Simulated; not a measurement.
LaMg: single-point calculation

The run: single-point calculation of LaMg (Pm-3m, 2 atoms in the cell). Method and program: DFT, r2SCAN, plane waves, PAW, no spin polarisation.

The structure was built on a prototype by a generator; it need not be a known phase. Figures and captions count atoms from 1; the log counts them from 0 in places.

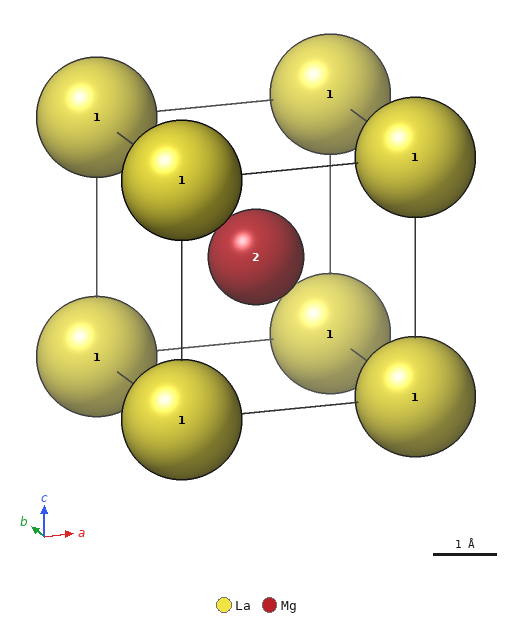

Fig. 1: The input geometry (spheres-only view of the cell of the calculation, seen slightly off an axis; atoms are numbered from 1 in the order of the input). An atom can appear more than once, as a periodic image.

**Input file**
```yaml
crystal:
  lattice:
    - [3.9649987888, 0.0, 0.0]
    - [0.0, 3.9649987888, 0.0]
    - [0.0, 0.0, 3.9649987888]
  atoms:
    - { symbol: La, position: [0.0, 0.0, 0.0] }
    - { symbol: Mg, position: [0.5, 0.5, 0.5] }
basis:
  ecutwfc: 500
  ecutrho_ratio: 8
kpoints:
  mp_grid: { grid: [8, 8, 8] }
hamiltonian:
  xc: r2scan
scf:
  occupations: { method: gaussian, width: 0.05 }
  n_extra_bands: 1
output:
  forces: true
  stress: true
  write_density: true
  write_potential: true
  elf: true
  volumetric_format: npy
```

Launched with:
```bash
dft run input.yaml --threads 4 --pin off --max-ram 9216MiB --backend cpu --events-out ev --progress --plain --runs-dir out
```

**What the program printed**
```
scf.n_extra_bands = 1 over 11 filled bands (N_el = 21.0): the run solves 12 bands
Engine: dft, aarch64-unknown-linux-gnu
Pseudopotentials: kind: paw
Pseudopotential: La, paw, valence charge 11, recommended cutoff 500 eV (meta_gga), La.paw
Pseudopotential: Mg, paw, valence charge 10, recommended cutoff 500 eV (meta_gga), Mg.paw
Functional definition: r2SCAN
  parameter k0 = 0.174
  parameter k1 = 0.065
  parameter a1 = 4.9479
  exchange = r2scan_x(k0 = k0, k1 = k1, a1 = a1)
  correlation = r2scan_c
Crystal: 2 atoms, lattice volume = 62.335 Å³
Basis set: ecut = 500 eV, 1575 PW (Γ), exchange–correlation on 180×180×180 points (64 copies of the dense FFT grid, shifted against one another)
Bands: 12, of which v1, the nominal top of the filled ones, is band 11 counted from 1 (10 counted from 0)
Symmetry: 48 space group operations
Space group: Pm-3m (ITA 221), of the structure as read, at distance tolerance 4.0e-5 Å
k-points: 35 of 512
Non-local potential: La, projectors of the file, l = 0: 3, l = 1: 2, l = 2: 2, l = 3: 3
Non-local potential: Mg, projectors of the file, l = 0: 3, l = 1: 2, l = 2: 1
PAW form: soft (Blöchl's): semilocal exchange-correlation on the pseudo side does not see the compensation charge
PAW frozen core: La, regenerated for the run's functional (the file was generated under x = pbe(κ = 0.804, μ = 0.2195149727645171), c = pbe(β = 0.06672455060314922))
PAW frozen core: Mg, regenerated for the run's functional (the file was generated under x = pbe(κ = 0.804, μ = 0.2195149727645171), c = pbe(β = 0.06672455060314922))
PAW one-centre angular grid: La, 974 points (default); XC on 160 Gauss nodes
PAW one-centre angular grid: Mg, 302 points (default); XC on 224 Gauss nodes
Initial density: superposition of atomic densities (neutral atoms: chi_scale 0, normalization atom), corrected by the library's trained network
Initial wavefunctions: pseudopotential atomic-orbital guess
Functional: x = r2scan, c = r2scan; τ floored in thin density (d = 2e-4 eV/Å³)
SCF iter   1: F=—  HF=-8191.266404 eV  |F-HF|=—  |Δ(HF+E_count)|=         —  Δρ=7.08e-3  dr2=3.15e-2  dr2_τ=2.05e-3  ethr=1.77e-3  ⟨swp⟩=5.3  Hψ=2203  notcnv=0
preconditioner: auto → Kerker (q_TF=auto, 2.276 Å⁻¹)  [metal: Δε(μ)=0.061 eV  Ē_g=2.543 eV  σ=0.050 eV  W_gap=0.48  n_scr=18 (ndim 8)  ℏωp=10.5 eV  f_vac=0.000  D(μ)=3.16/eV (n_scr^D=26)]
SCF iter   2: F=—  HF=-8191.318730 eV  |F-HF|=—  |Δ(HF+E_count)|=   5.23e-2  Δρ=3.59e-3  dr2=1.19e-2  dr2_τ=2.78e-4  ethr=1.50e-4  ⟨swp⟩=3.2  Hψ=1052  notcnv=0
SCF iter   3: F=—  HF=-8191.316940 eV  |F-HF|=—  |Δ(HF+E_count)|=   1.79e-3  Δρ=8.14e-4  dr2=8.25e-4  dr2_τ=3.11e-5  ethr=5.64e-5  ⟨swp⟩=3.2  Hψ=745  notcnv=0
SCF iter   4: F=—  HF=-8191.317069 eV  |F-HF|=—  |Δ(HF+E_count)|=   1.28e-4  Δρ=3.01e-4  dr2=1.11e-4  dr2_τ=9.55e-7  ethr=3.93e-6  ⟨swp⟩=2.4  Hψ=622  notcnv=0
SCF iter   5: F=—  HF=-8191.317089 eV  |F-HF|=—  |Δ(HF+E_count)|=   2.04e-5  Δρ=1.17e-4  dr2=1.56e-5  dr2_τ=1.23e-7  ethr=5.29e-7  ⟨swp⟩=2.1  Hψ=537  notcnv=0
SCF iter   6: F=—  HF=-8191.317093 eV  |F-HF|=—  |Δ(HF+E_count)|=   4.34e-6  Δρ=3.62e-5  dr2=1.79e-6  dr2_τ=1.50e-8  ethr=7.43e-8  ⟨swp⟩=2.1  Hψ=567  notcnv=0
SCF iter   7: F=-8191.317094 eV  HF=-8191.317094 eV  |F-HF|=1.06e-9  |Δ(HF+E_count)|=   2.50e-7  Δρ=9.71e-6  dr2=6.71e-8  dr2_τ=2.95e-10  ethr=4.76e-10  ⟨swp⟩=9.0  Hψ=3928  notcnv=0
SCF 1 converged in 7 iterations: F = -8191.317094 eV  dr2 = 6.71e-8
  greatest PAW one-centre occupation: 1.000 electrons in one spin orbital (limit 2), on the Mg atom at site 1 (counted from 0), in its partial waves of l = 0
```

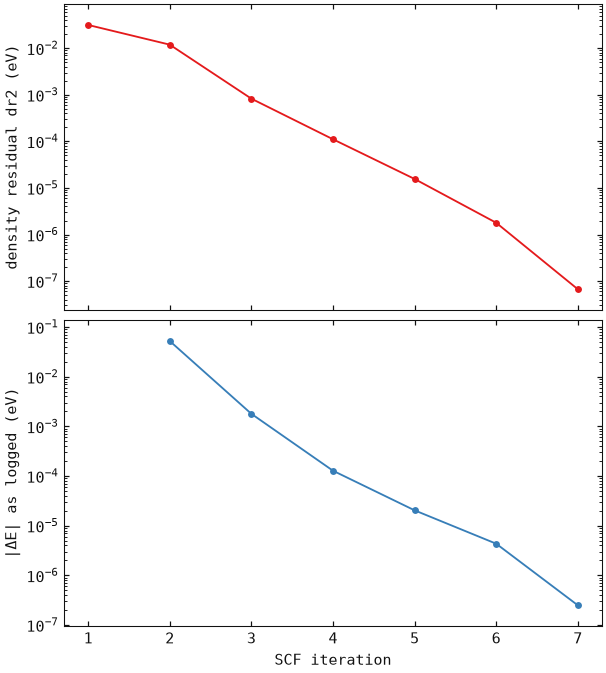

Fig. 2: Convergence of the self-consistent field: density residual dr2 and size of the energy change against the SCF iteration. The residual falls at every step.

```
SCF converged after 7 iterations
Free energy (F): -8191.317094 eV
Harris-Foulkes:  -8191.317094 eV  (|F-HF|=1.06e-9)
Internal energy: -8191.312405 eV  (E = F + TS)
E sigma→0 (E₀):  -8191.314749 eV
Entropy (-TS):   -0.004689 eV (-2.344 meV/atom)
Fermi energy:    8.503135 eV
--- Per-component energies (eV) ---
  E_band       = -419.659909
  E_kinetic    = 265.516685
  E_local      = -2010.037563  (includes V_loc(G=0)·N_el)
  E_nonlocal   = 188.961139
  E_hartree    = 713.969138
  E_xc         = -157.770344
  E_vxc        = -197.678316  (∫ρ·V_xc dr)
  E_paw        = -5733.019321  (= ΣΔE_a)
  E_vpaw       = -105.052549  (= ΣTr[D̂ρ^β])
  E_aug_tail   = -0.000000  (compensation charges beyond the density's cutoff)
  E_vtau       = 10.696124  (kinetic-family band-sum trace: ∫τ·v_τ [+ j·A + Jᵃ·Aᵃ] dr)
  E_ewald      = -1458.974444
  E_core_change = 0.042304  (= ΣΔE_core)
  E_smearing   = -0.004689  (= −TS)
  E_closure    = 0.000000  (closes the sum)
  Σ components = -8191.317094   (vs F -8191.317094, Δ=0.00e0)
--- Forces (eV/Å), atoms counted from 1 ---
  atom   1  La    -0.00000000     0.00000000     0.00000000
  atom   2  Mg     0.00000000    -0.00000000     0.00000000
  max |Σ_I F_I| component: 6.05e-29 eV/Å
--- Stress (GPa, compression-positive) ---
        0.394467      -0.000000      -0.000000
       -0.000000       0.394467       0.000000
        0.000000       0.000000       0.394467
  P = ⅓ Tr σ = 0.3945 GPa (3.945 kbar)
--- Band table (eV; the first three rows and the last of 35) ---
  k-point 0: bands = ["-69.9378", "-35.0378", "-35.0378", "-35.0378", "-25.5611", "-8.6143", "-8.6143", "-8.6143", "3.4454", "7.9789", "7.9789", "10.4396"]
  k-point 1: bands = ["-69.9378", "-35.0380", "-35.0378", "-35.0378", "-25.5555", "-8.6948", "-8.6070", "-8.6070", "3.6685", "8.0685", "8.0725", "10.3514"]
  k-point 2: bands = ["-69.9378", "-35.0385", "-35.0377", "-35.0377", "-25.5421", "-8.8823", "-8.5894", "-8.5894", "4.2807", "8.0004", "8.3301", "10.2459"]
  k-point 34: bands = ["-69.9377", "-35.0389", "-35.0389", "-35.0389", "-25.4516", "-8.9717", "-8.9717", "-8.9717", "6.8367", "6.8367", "6.8367", "9.0035"]
```

**File rho_z.tsv**
```
# z_ang	rho[e/angstrom^3]
# format = dft-planar-average/11
# lattice	3.964998789	0.000000000	0.000000000
# lattice	0.000000000	3.964998789	0.000000000
# lattice	0.000000000	0.000000000	3.964998789
# sites	2
# site	57	0.000000000	0.000000000	0.000000000
# site	12	1.982499394	1.982499394	1.982499394
0.000000	4.061880e-1
0.088111	4.042216e-1
0.176222	3.983396e-1
0.264333	3.884584e-1
0.352444	3.741553e-1
0.440555	3.546819e-1
0.528667	3.294399e-1
0.616778	2.987137e-1
0.704889	2.641575e-1
0.793000	2.286014e-1
0.881111	1.952476e-1
0.969222	1.667253e-1
1.057333	1.445882e-1
1.145444	1.293865e-1
1.233555	1.217348e-1
1.321666	1.252569e-1
1.409777	1.495307e-1
1.497888	2.089472e-1
1.586000	3.151816e-1
1.674111	4.660869e-1
1.762222	6.385699e-1
1.850333	7.920517e-1
1.938444	8.828895e-1
2.026555	8.828895e-1
2.114666	7.920517e-1
2.202777	6.385699e-1
2.290888	4.660869e-1
2.378999	3.151816e-1
2.467110	2.089472e-1
2.555221	1.495307e-1
2.643333	1.252569e-1
2.731444	1.217348e-1
2.819555	1.293865e-1
2.907666	1.445882e-1
2.995777	1.667253e-1
3.083888	1.952476e-1
3.171999	2.286014e-1
3.260110	2.641575e-1
3.348221	2.987137e-1
3.436332	3.294399e-1
3.524443	3.546819e-1
3.612554	3.741553e-1
3.700666	3.884584e-1
3.788777	3.983396e-1
3.876888	4.042216e-1
```

**File v_z.tsv**
```
# z_ang	v_es[eV]	v_tot[eV]
# format = dft-planar-average/11
# xc	r2scan
# density_cutoff_ev	4000
# datasets	La=:simpson_from_first_knot:soft:shift=0	Mg=:simpson_from_first_knot:soft:shift=0
# lattice	3.964998789	0.000000000	0.000000000
# lattice	0.000000000	3.964998789	0.000000000
# lattice	0.000000000	0.000000000	3.964998789
# sites	2
# site	57	0.000000000	0.000000000	0.000000000
# site	12	1.982499394	1.982499394	1.982499394
0.000000	-5.054075e-1	-1.158923e1
0.088111	-5.003349e-1	-1.157511e1
0.176222	-4.572100e-1	-1.149563e1
0.264333	-3.109354e-1	-1.127969e1
0.352444	6.217700e-3	-1.085944e1
0.440555	5.354632e-1	-1.020123e1
0.528667	1.283233e0	-9.284683e0
0.616778	2.214688e0	-8.145409e0
0.704889	3.252748e0	-6.803448e0
0.793000	4.291087e0	-5.427102e0
0.881111	5.226392e0	-4.163542e0
0.969222	5.971787e0	-3.067962e0
1.057333	6.496695e0	-2.253658e0
1.145444	6.820145e0	-1.653509e0
1.233555	6.941065e0	-1.342557e0
1.321666	6.841632e0	-1.383884e0
1.409777	6.513321e0	-1.804363e0
1.497888	5.980848e0	-2.503439e0
1.586000	5.309047e0	-3.344560e0
1.674111	4.593642e0	-4.208263e0
1.762222	3.940780e0	-4.920545e0
1.850333	3.446429e0	-5.536821e0
1.938444	3.180913e0	-5.847133e0
2.026555	3.180913e0	-5.847133e0
2.114666	3.446429e0	-5.536821e0
2.202777	3.940780e0	-4.920545e0
2.290888	4.593642e0	-4.208263e0
2.378999	5.309047e0	-3.344560e0
2.467110	5.980848e0	-2.503439e0
2.555221	6.513321e0	-1.804363e0
2.643333	6.841632e0	-1.383884e0
2.731444	6.941065e0	-1.342557e0
2.819555	6.820145e0	-1.653509e0
2.907666	6.496695e0	-2.253658e0
2.995777	5.971787e0	-3.067962e0
3.083888	5.226392e0	-4.163542e0
3.171999	4.291087e0	-5.427102e0
3.260110	3.252748e0	-6.803448e0
3.348221	2.214688e0	-8.145409e0
3.436332	1.283233e0	-9.284683e0
3.524443	5.354632e-1	-1.020123e1
3.612554	6.217700e-3	-1.085944e1
3.700666	-3.109354e-1	-1.127969e1
3.788777	-4.572100e-1	-1.149563e1
3.876888	-5.003349e-1	-1.157511e1
```

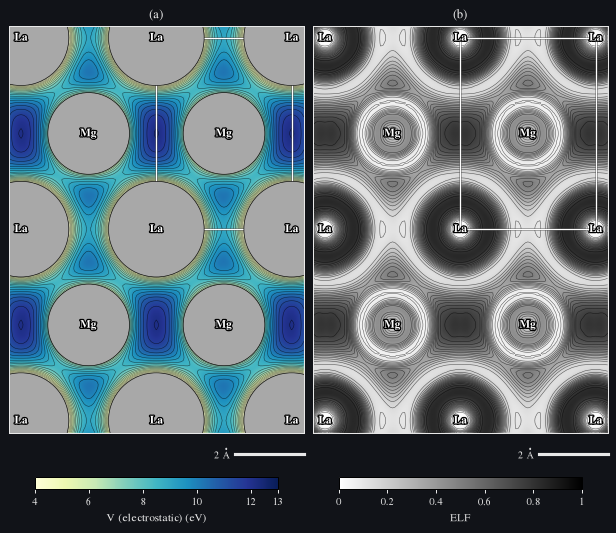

Fig. 3: (a) electrostatic potential (local pseudopotential plus Hartree) felt by an electron; (b) ELF on the (11̄0) plane of the conventional cell. Grey discs, where drawn, cover atomic cores. La–Mg (3.43 Å): the ELF is about 0.15 at the midpoint (no localised pair between them). The strong features right at La lie inside the PAW spheres (semicore, d or f shells) and say nothing about bonding. Outside the cores the potential energy rises away from the atoms and is highest about 2.0 Å from the nearest atoms; outside the discs it spans about 8 eV, and its zero is arbitrary. Core electrons are frozen (PAW), so the fields are smoothed inside the atomic spheres.

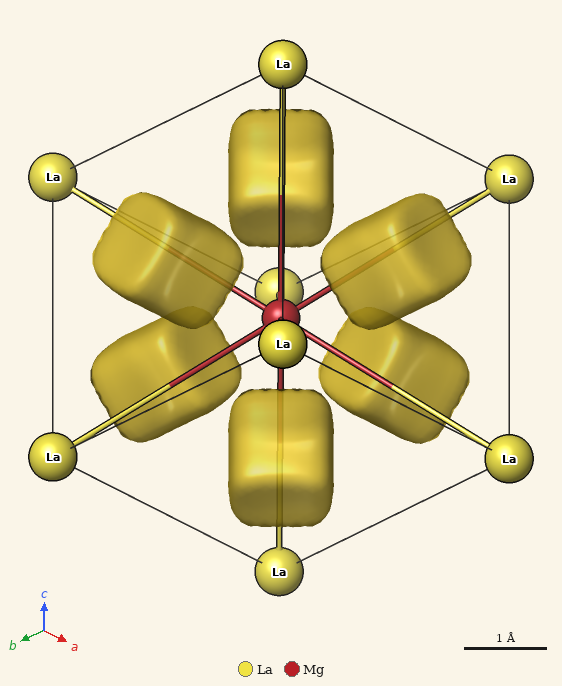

Fig. 4: Isosurface of the electron localisation function at 0.6 (yellow), seen at an oblique angle. Only the valence region is drawn (cores and ρ < 0.01 e/Å³ removed). Sticks mark near contacts. The outline is the cell set on symmetry axes. Along the contacts the grid gives the following. La–Mg (3.43 Å): the ELF is about 0.15 at the midpoint (no localised pair between them).

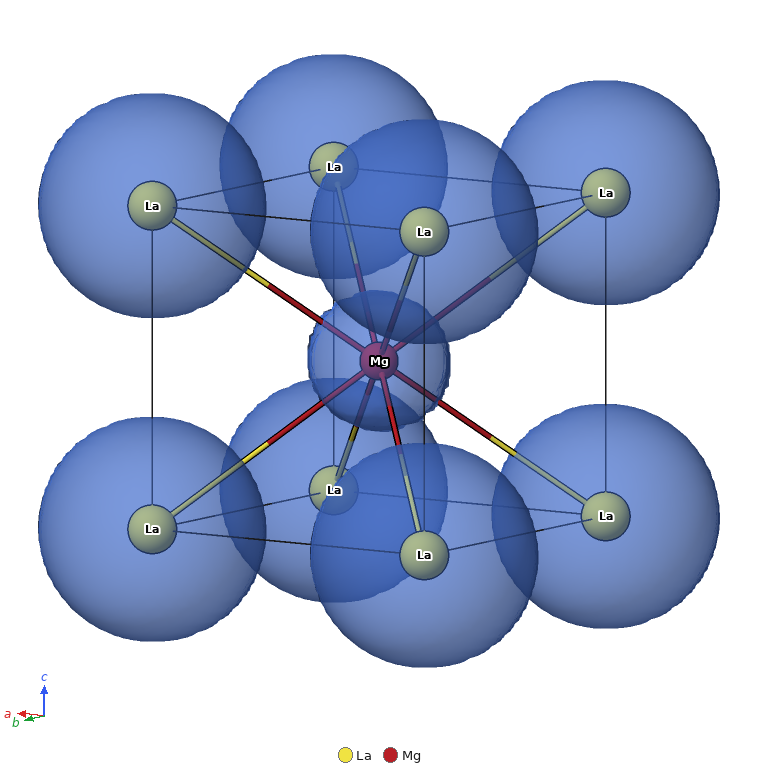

Fig. 5: Isosurface of the valence electron density at 0.2 e/Å³ (blue), seen at an oblique angle. Sticks mark near contacts. The outline is the cell set on symmetry axes. At this value the density breaks into separate islands; it holds about 75 % of the electrons treated as valence (semicore included). It is pinched off along the La–Mg (3.43 Å) contacts. On the grid the lowest density along these lines, outside the cores, is 0.1 e/Å³ (La–Mg, 3.43 Å).

**Summary**

```json
{"quantity": "outcome", "value": "converged"}
{"quantity": "space group (tolerance 0.01 Å)", "value": "Pm-3m (221)"}
{"quantity": "electrons treated", "value": "21"}
{"quantity": "free energy", "value": "−8191.3171 eV"}
{"quantity": "Fermi energy", "value": "8.503 eV"}
{"quantity": "pressure", "value": "0.39 GPa"}
{"quantity": "largest force (length of the vector)", "value": "under 0.001 eV/Å"}
{"quantity": "hardware", "value": "4 threads of Arm Neoverse V1, 24 GiB of memory available, shared host"}
{"quantity": "wall time", "value": "3.1 s (CPU time 11 s)"}
{"quantity": "peak memory", "value": "0.75 GiB"}
```

**Notes**

Settings chosen away from the usual ones: basis.ecutrho_ratio = 8, scf.n_extra_bands = 1.
